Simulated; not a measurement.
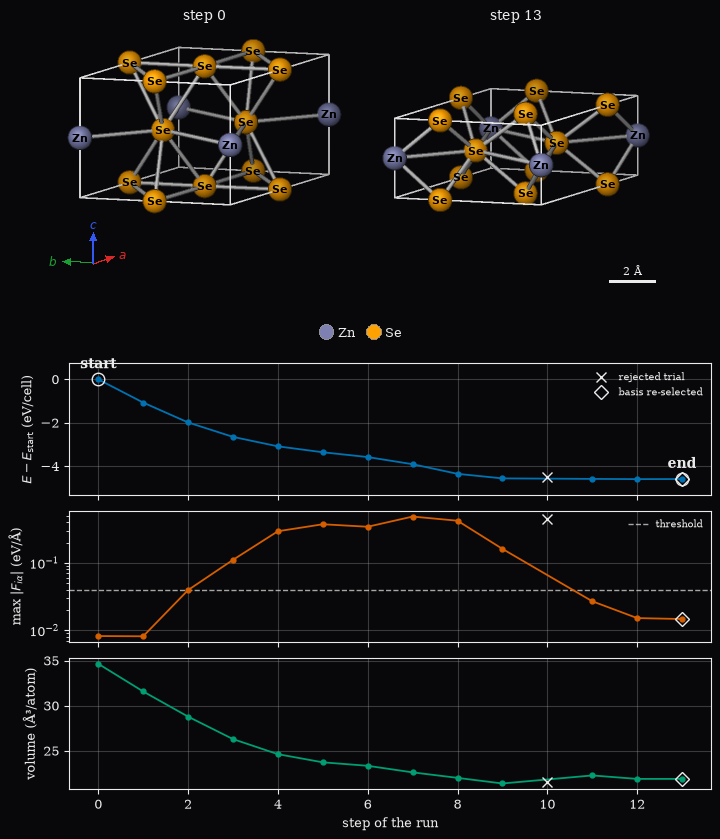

First and last geometry of a relaxation of crystalline ZnSe5 (a generated structure, set up in P-62m) (coarse preliminary run), with the history of the run. The picture is a ball-and-stick view of the cell of the calculation, seen from a free direction.

All numbers below come from an electronic-structure code, DFT PBE, scalar-relativistic, plane waves, PAW. Set-up: plane-wave cutoff 420 eV; k-point mesh 3 × 3 × 4; occupations gaussian; smearing width 0.1 eV; no spin polarisation; cell and atoms relaxed; force threshold 0.04 eV/Å; at most 70 steps.

What do the curves and the structures tell?

It converged. The largest moves relative to the cell, 1.20 Å, are those of Se atoms. Zn stays in place. The volume changes by −36.8 %, with a = b 6.660 → 6.498 Å (−2.4 %), c 5.413 → 3.591 Å (−33.7 %). Some distances before and after: Se–Zn 4.275 → 2.705 Å, Se–Se 3.330 → 3.881 Å, Se–Se 3.320 → 2.871 Å, Se–Zn 3.845 → 3.752 Å. The space group stays P-62m (No. 189). Over 11 accepted moves (13 points after the start) the energy falls by 4.590 eV per cell of the calculation. Largest force component: 0.0082 eV/Å at the start, 0.015 eV/Å at the end. Pressure: −8.07 GPa at the start and −0.16 GPa at the end. The line search rejected the trial step at point 10 of the run, counted from 0. At 1 point the geometry stayed and the basis and grid were re-selected for the new cell (energy shift of 3.9 meV per cell of the calculation at most each time).

Cost: a run of the PBE cell relaxation behind this (6 atoms in its input) took 2.9 min (wall time) on one thread of Arm Neoverse V1, with a peak memory of 0.5 GiB. Command: `dft run input.yaml --threads 1 --pin off --max-ram 2560MiB --backend cpu --events-out ev --progress --plain --runs-dir out`. The host was shared, and the program was a development build.
